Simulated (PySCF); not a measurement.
```
atom    x (Å)    y (Å)    z (Å)
   P  -0.2395   0.6769   0.0017
   S   1.3930  -0.3349  -0.0202
   H  -1.2379  -0.3653  -0.0226
```

Geometry: PBE0-D3(BJ)/def2-TZVP.

The calculation used PBE0/pcSseg-2, SCF density, gas phase, non-relativistic (PySCF 2.14.0).

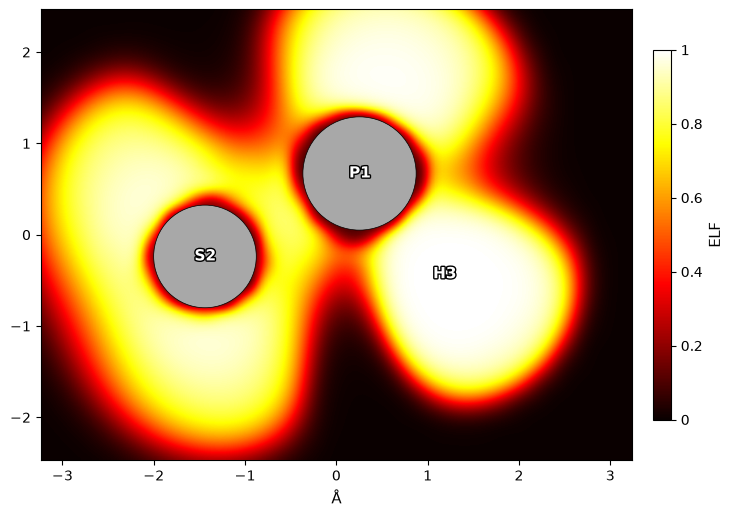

HPS. Electron localisation function on the molecular plane. Grey discs cover the atomic cores.

What do the fields say about this system?

Answer.
- Atoms in the plane: P, S and H.
- P–S (1.92 Å): the ELF peaks at about 0.85 between the atoms; a covalent bond.
- P–H (1.44 Å): the ELF climbs to about 1 towards the hydrogen, as it does in any bond to H.
- The ELF also peaks beside S2 and P1, away from the bonds: lone-pair regions.

The PBE0/pcSseg-2 NMR shielding run behind this (3 atoms in its input) took 6.9 s (wall time) on one thread of Arm Neoverse N1, with a peak memory of 0.35 GiB. The host was shared with other jobs, which can slow a run.
